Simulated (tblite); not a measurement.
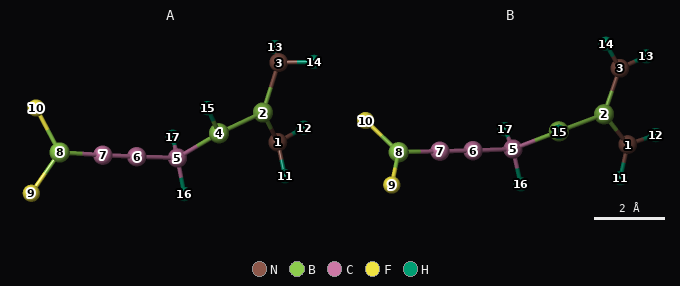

Two geometries of C$_{3}$H$_{7}$B$_{3}$F$_{2}$N$_{2}$, drawn at one scale. One is the start of a relaxation, the other its converged end. The picture is a ball-and-stick view, seen at a tilt.

Level of theory: GFN2-xTB geometry optimisation, gas phase in tblite 0.8.0. 

**Which geometry has the lower energy?**

Structure B is the relaxed one. After 143 geometry steps the energy has fallen by 225.8 kJ/mol. H14 moves most after the best rigid fit: 1.49 Å. By element the largest moves are H 1.49 Å, F 0.93 Å, N 0.34 Å, C 0.30 Å, B 0.13 Å. Among the contacts that change: B8–F10 1.467 → 1.325 Å, B8–F9 1.449 → 1.325 Å, B2–N3 1.525 → 1.410 Å, N1–B2 1.510 → 1.412 Å. Bond angles that change, for instance: B2–N3–H13 106.7° → 123.5°, B2–N3–H14 109.4° → 123.6°, B2–N1–H11 111.2° → 124.1°. The run took 1.7 s on 1 thread of Arm Neoverse N1, with other jobs on the host.
